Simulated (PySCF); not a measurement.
**Run report: C$_{6}$H$_{12}$N$_{2}$, NMR shielding calculation**

System: C$_{6}$H$_{12}$N$_{2}$.
Method: GIAO PBE0/pcSseg-1 NMR shielding, non-relativistic, IEF-PCM acetonitrile (PySCF 2.14.0).

The geometry comes from this level: GFN2-xTB. It belongs to a series of runs on one base structure; here: solvent acetonitrile; PBE0/pcSseg-1; conv 1e-06. Figures and captions count atoms from 1; the log counts them from 0 in places.

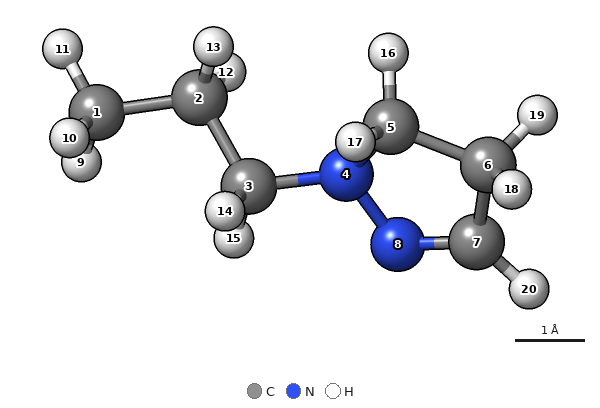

**Figure 1.** The structure as given in the input (ball-and-stick view, seen at a tilt; atoms are numbered from 1 in the order of the input).

Key numbers

| quantity | value |
| --- | --- |
| outcome | converged |
| total energy | −344.877208 hartree |
| HOMO | −5.71 eV |
| LUMO | 0.43 eV |
| dipole moment | 2.90 D |
| isotropic shielding, C | 49.8 to 174.2 ppm |
| isotropic shielding, N | −117.2 to 110.9 ppm |
| isotropic shielding, H | 25.4 to 30.8 ppm |
| hardware | 1 CPU thread, shared host |
| wall time | 33 s |
| peak memory | 1.1 GiB |

Remarks

Settings chosen away from the usual ones: solvent acetonitrile; PBE0/pcSseg-1; conv 1e-06.

Input
```
{"job": {"kind": "nmr", "xc": "PBE0", "basis": "pcSseg-1", "solvent": "acetonitrile", "pop": true, "scf": {"conv": 1e-06}}, "charge": 0, "multiplicity": 1}
C      3.146056     0.054439    -0.468799
C      1.719931    -0.478660    -0.495592
C      0.703879     0.646450    -0.297888
N     -0.644573     0.166593    -0.429625
C     -1.251286    -0.614553     0.654592
C     -2.755074    -0.373749     0.460419
C     -2.720003     0.726718    -0.574339
N     -1.549630     0.991368    -0.991418
H      3.295638     0.783397    -1.261871
H      3.355043     0.537714     0.483149
H      3.857575    -0.756056    -0.605913
H      1.522867    -0.965342    -1.451913
H      1.594412    -1.223438     0.292737
H      0.862738     1.114623     0.688204
H      0.839514     1.409582    -1.066730
H     -0.971723    -1.665076     0.553892
H     -0.895226    -0.248277     1.627579
H     -3.268375    -0.064701     1.371706
H     -3.262668    -1.256206     0.065424
H     -3.584242     1.225853    -0.966346
```

The first line tells a small driver script what to run in PySCF; the rest is the geometry in Å.

Run as:
```bash
OMP_NUM_THREADS=1 python <driver script> task.json out
```

The program's output
```
final grid: 153696 points
cycle   1  E = -344.8413122262  dE =  1.058e+00  |g| = 3.651e-01  |ddm| = 3.916e+00
cycle   2  E = -344.8447101657  dE = -3.398e-03  |g| = 3.605e-01  |ddm| = 6.460e-01
cycle   3  E = -344.8765232297  dE = -3.181e-02  |g| = 5.611e-02  |ddm| = 2.954e-01
cycle   4  E = -344.8769088733  dE = -3.856e-04  |g| = 3.658e-02  |ddm| = 7.416e-02
cycle   5  E = -344.8771945265  dE = -2.857e-04  |g| = 7.635e-03  |ddm| = 3.440e-02
cycle   6  E = -344.8772058733  dE = -1.135e-05  |g| = 3.037e-03  |ddm| = 7.605e-03
cycle   7  E = -344.8772078243  dE = -1.951e-06  |g| = 6.032e-04  |ddm| = 2.264e-03
cycle   8  E = -344.8772078896  dE = -6.537e-08  |g| = 1.740e-04  |ddm| = 5.423e-04
converged SCF energy = -344.8772078896

GIAO shielding tensors (ppm)
atom      isotropic    diamagn.    paramagn.     s11        s22        s33       span
  0 C      174.224     245.339     -71.115    164.081    169.778    188.813     24.732
  1 C      158.919     248.854     -89.935    142.424    163.110    171.223     28.799
  2 C      126.308     247.199    -120.890     99.920    114.089    164.916     64.996
  3 N      110.854     327.937    -217.083     38.264     70.605    223.695    185.430
  4 C      136.053     246.964    -110.911    104.017    130.405    173.736     69.719
  5 C      149.622     255.032    -105.410    120.084    154.843    173.939     53.855
  6 C       49.819     255.556    -205.738    -43.883     79.620    113.719    157.601
  7 N     -117.248     326.150    -443.398   -385.863   -105.550    139.668    525.531
  8 H       30.798      28.377       2.421     26.362     28.985     37.047     10.685
  9 H       30.776      28.900       1.876     26.320     29.071     36.936     10.616
 10 H       30.469      26.921       3.549     25.828     27.701     37.879     12.050
 11 H       30.257      32.389      -2.132     25.826     30.000     34.945      9.119
 12 H       30.022      33.131      -3.108     24.742     31.119     34.206      9.464
 13 H       29.051      32.959      -3.908     24.585     30.212     32.357      7.772
 14 H       28.076      32.522      -4.446     23.569     29.359     31.301      7.732
 15 H       27.849      32.161      -4.312     22.718     28.033     32.796     10.079
 16 H       28.843      32.124      -3.281     23.675     28.931     33.923     10.248
 17 H       28.611      29.697      -1.086     24.467     26.535     34.832     10.364
 18 H       28.686      29.916      -1.230     24.142     26.633     35.284     11.142
 19 H       25.443      30.014      -4.571     23.519     25.531     27.280      3.760
```

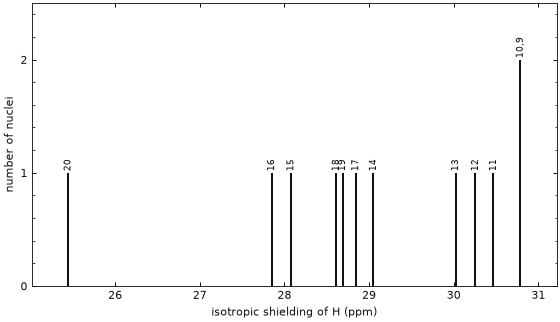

**Figure 2.** Isotropic shieldings of the hydrogen nuclei in this fixed geometry, labelled by atom number; shielding grows to the right, so chemical shift grows to the left. The least shielded is H20 (25.4 ppm), the most shielded H9 (30.8 ppm).

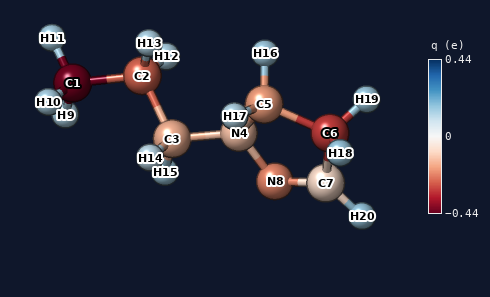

**Figure 3.** IAO charges, as the colour of each atom (ball-and-stick view, seen at a tilt; atoms are numbered from 1 in the order of the input). By element: C −0.42 to −0.08, N −0.21 to −0.12 and H +0.11 to +0.17 e.

Hardware: one thread of Arm Neoverse V1. The machine was shared with other jobs.
